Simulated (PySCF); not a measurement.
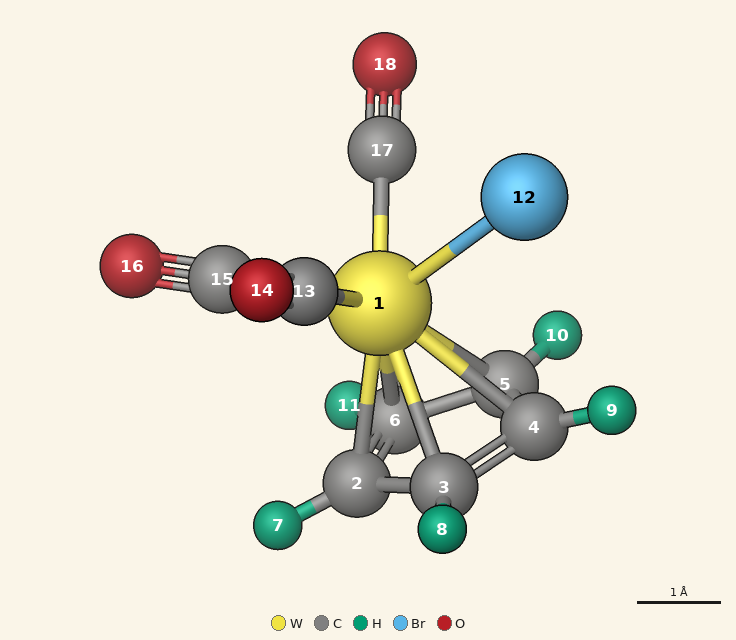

Numbered structure. Charge 0, singlet. The geometry was computed by an optimisation with PBE0-D3(BJ)/def2-SVP. No frequency run is at hand to confirm it as a minimum.

Give these bond angles: W1–C3–C4, W1–C3–H8, W1–C4–C5, W1–C6–C2, W1–C6–H11, W1–C17–O18, C2–W1–C15, C3–W1–C4, C4–W1–C15, C5–C6–H11, C13–W1–C17, C15–W1–C17.

```
     angle  degrees
  W1–C3–C4     74.2
  W1–C3–H8    122.6
  W1–C4–C5     70.9
  W1–C6–C2     71.9
 W1–C6–H11    121.7
W1–C17–O18    177.3
 C2–W1–C15     87.0
  C3–W1–C4     34.5
 C4–W1–C15    143.6
 C5–C6–H11    125.9
C13–W1–C17    106.6
C15–W1–C17     77.3
```

Run time: the PBE0-D3(BJ)/def2-SVP geometry optimisation behind this needed 7.4 min of wall time on 2 threads of Intel Xeon 6975P-C. Shared host.
